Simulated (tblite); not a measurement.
**Geometry relaxation, with input and output: SiClF**

- system: SiClF, multiplicity 3, SMILES F[Si]Cl
- method: GFN2-xTB geometry optimisation, gas phase (tblite 0.8.0)

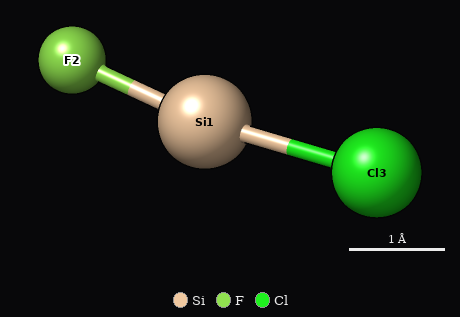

The input geometry (ball-and-stick view, seen at an oblique angle; atoms are numbered from 1 in the order of the input).

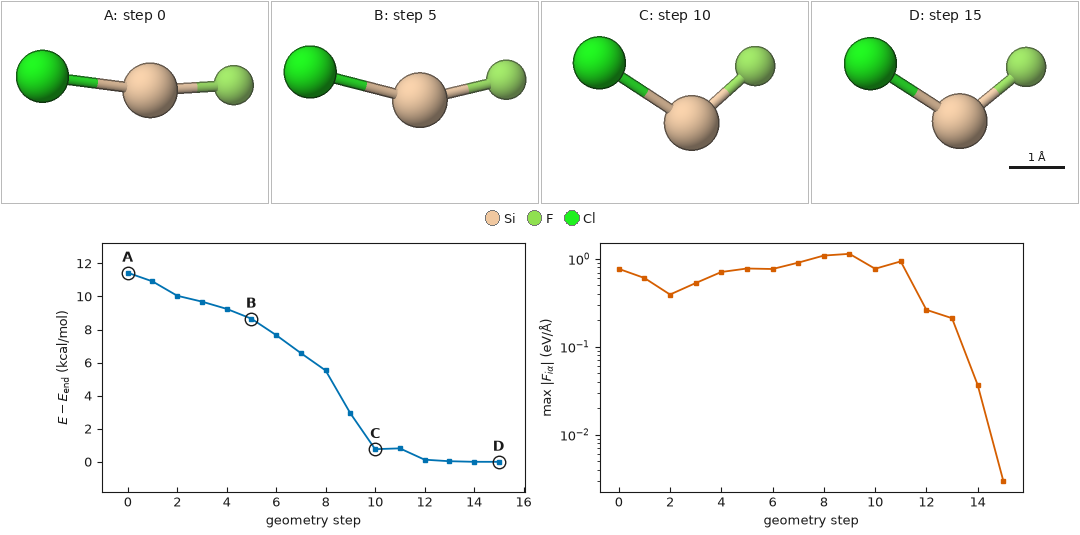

Frames of the relaxation (ball-and-stick view, seen at a tilt) above the curves, on which the letters mark them (steps are counted from 0).

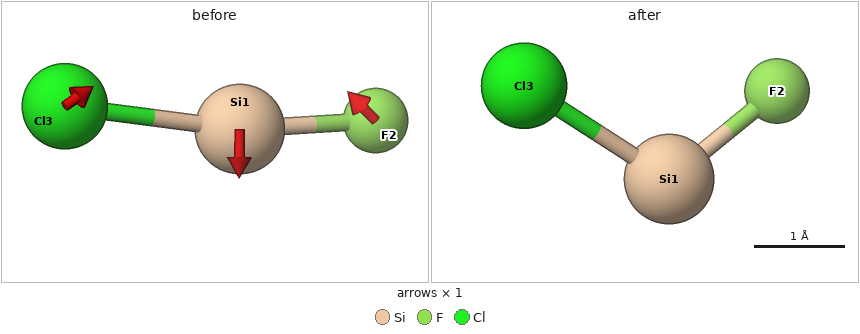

Before (left) and after (right) the relaxation, at one scale (ball-and-stick view, seen at a tilt). The red arrows give the displacements, at true length. The atom that moves furthest after the best rigid fit is Si1 (0.56 Å). By element the largest moves are Si 0.56 Å, F 0.48 Å, Cl 0.42 Å. Among the contacts that change: Si1–Cl3 2.141 → 2.044 Å, Si1–F2 1.655 → 1.646 Å. Among the angles that change: F2–Si1–Cl3 169.9° → 112.5°. The energy falls by 11.4 kcal/mol in 15 geometry steps. The largest force component goes from 0.77 to 0.003 eV/Å. (Atoms are counted from 1 in the order of the input.)

The input and output of the run follow.

**Input file**
```
{"job": {"kind": "relax", "xc": "GFN2-xTB", "basis": "xTB"}, "charge": 0, "multiplicity": 3}
Si     0.719472    -0.573021     0.632204
F      1.499964    -1.982515     0.253489
Cl     0.022297     1.331572     1.318887
```

The first line tells a small driver script what to run in tblite; the rest is the geometry in Å.

Run as:
```bash
OMP_NUM_THREADS=1 python <driver script> task.json out
```

**The program's output**
```
step      E/eV     max force
  0    -297.76436    0.956
  1    -297.78700    0.680
  2    -297.82469    0.614
  3    -297.84009    0.595
  4    -297.85910    0.794
  5    -297.88489    0.886
  6    -297.92787    0.867
  7    -297.97513    1.013
  8    -298.02064    1.284
  9    -298.13297    1.291
 10    -298.22700    0.860
 11    -298.22489    1.143
 12    -298.25456    0.293
 13    -298.25857    0.250
 14    -298.26013    0.042
 15    -298.26020    0.004
```

**Trajectory as extended XYZ (Å, eV, eV/Å), 16 frames, from step=0 to step=15**
```
3
Properties=species:S:1:pos:R:3:forces:R:3 step=0 energy=-297.76436
Si    0.7195   -0.5730    0.6322   -0.7720   0.2580  -0.2390
F     1.5000   -1.9825    0.2535    0.6860  -0.6650  -0.0230
Cl    0.0223    1.3316    1.3189    0.0860   0.4080   0.2620
3
Properties=species:S:1:pos:R:3:forces:R:3 step=1 energy=-297.78700
Si    0.7084   -0.5693    0.6288   -0.6080  -0.0140  -0.3050
F     1.5098   -1.9920    0.2532    0.4970  -0.3280   0.0660
Cl    0.0235    1.3374    1.3226    0.1110   0.3410   0.2380
3
Properties=species:S:1:pos:R:3:forces:R:3 step=2 energy=-297.82469
Si    0.6737   -0.5679    0.6125   -0.3030  -0.3940  -0.3610
F     1.5386   -2.0127    0.2561    0.1150   0.2980   0.2170
Cl    0.0294    1.3567    1.3359    0.1880   0.0960   0.1440
3
Properties=species:S:1:pos:R:3:forces:R:3 step=3 energy=-297.84009
Si    0.6486   -0.5735    0.5972   -0.1780  -0.4520  -0.3310
F     1.5570   -2.0194    0.2615   -0.0550   0.5320   0.2600
Cl    0.0362    1.3690    1.3459    0.2330  -0.0810   0.0700
3
Properties=species:S:1:pos:R:3:forces:R:3 step=4 energy=-297.85910
Si    0.6133   -0.5873    0.5725   -0.0550  -0.4060  -0.2460
F     1.5792   -2.0186    0.2728   -0.2210   0.7110   0.2760
Cl    0.0492    1.3819    1.3592    0.2760  -0.3050  -0.0300
3
Properties=species:S:1:pos:R:3:forces:R:3 step=5 energy=-297.88489
Si    0.5715   -0.6103    0.5397    0.0380  -0.2480  -0.1150
F     1.6002   -2.0036    0.2912   -0.3370   0.7790   0.2550
Cl    0.0700    1.3899    1.3737    0.2990  -0.5310  -0.1400
3
Properties=species:S:1:pos:R:3:forces:R:3 step=6 energy=-297.92787
Si    0.5180   -0.6488    0.4927    0.0340   0.1200   0.0820
F     1.6182   -1.9611    0.3229   -0.3290   0.6490   0.1890
Cl    0.1056    1.3860    1.3890    0.2950  -0.7690  -0.2710
3
Properties=species:S:1:pos:R:3:forces:R:3 step=7 energy=-297.97513
Si    0.4768   -0.6860    0.4524   -0.3220   0.7270   0.2350
F     1.6196   -1.8978    0.3578    0.0460   0.1810   0.1200
Cl    0.1453    1.3599    1.3944    0.2750  -0.9080  -0.3550
3
Properties=species:S:1:pos:R:3:forces:R:3 step=8 energy=-298.02064
Si    0.4383   -0.7042    0.4238   -0.6030   1.0940   0.2950
F     1.6208   -1.8408    0.3891    0.3580  -0.1320   0.1040
Cl    0.1827    1.3211    1.3917    0.2450  -0.9620  -0.3990
3
Properties=species:S:1:pos:R:3:forces:R:3 step=9 energy=-298.13297
Si    0.3336   -0.7331    0.3570   -0.4470   1.1440   0.3980
F     1.6338   -1.7121    0.4649    0.3490  -0.1600   0.0840
Cl    0.2743    1.2213    1.3827    0.0980  -0.9840  -0.4830
3
Properties=species:S:1:pos:R:3:forces:R:3 step=10 energy=-298.22700
Si    0.2503   -0.7423    0.3112   -0.1430   0.7740   0.3480
F     1.6331   -1.5811    0.5353    0.2130  -0.1750   0.0090
Cl    0.3583    1.0995    1.3581   -0.0700  -0.5990  -0.3570
3
Properties=species:S:1:pos:R:3:forces:R:3 step=11 energy=-298.22489
Si    0.2573   -0.7128    0.3306   -0.9170   0.1880  -0.3480
F     1.6118   -1.5392    0.5475    0.9390  -0.6410   0.1140
Cl    0.3725    1.0281    1.3265   -0.0220   0.4530   0.2330
3
Properties=species:S:1:pos:R:3:forces:R:3 step=12 energy=-298.25456
Si    0.2423   -0.7228    0.3179   -0.0500   0.2640   0.1180
F     1.6313   -1.5614    0.5450    0.1110  -0.1350  -0.0180
Cl    0.3681    1.0603    1.3417   -0.0620  -0.1290  -0.1000
3
Properties=species:S:1:pos:R:3:forces:R:3 step=13 energy=-298.25857
Si    0.2608   -0.7123    0.3325   -0.1210   0.2120   0.0550
F     1.6309   -1.5883    0.5303    0.1370  -0.1010   0.0130
Cl    0.3501    1.0767    1.3417   -0.0160  -0.1110  -0.0670
3
Properties=species:S:1:pos:R:3:forces:R:3 step=14 energy=-298.26013
Si    0.2630   -0.7027    0.3388    0.0010  -0.0370  -0.0200
F     1.6332   -1.5960    0.5273   -0.0020   0.0020   0.0000
Cl    0.3455    1.0747    1.3384    0.0020   0.0350   0.0200
3
Properties=species:S:1:pos:R:3:forces:R:3 step=15 energy=-298.26020
Si    0.2632   -0.7039    0.3383   -0.0030   0.0020  -0.0010
F     1.6333   -1.5967    0.5270    0.0030  -0.0020   0.0000
Cl    0.3452    1.0766    1.3393    0.0000   0.0000   0.0000
```

**Summary**

- outcome: converged
- total energy: −298.2602 eV
- hardware: 1 CPU thread, shared host
- peak memory: 0.18 GiB

Timing: the GFN2-xTB geometry optimisation behind this (3 atoms in its input) took 0.12 s (wall time) on one thread of Arm Neoverse V2. The machine was shared, so the time is rough.
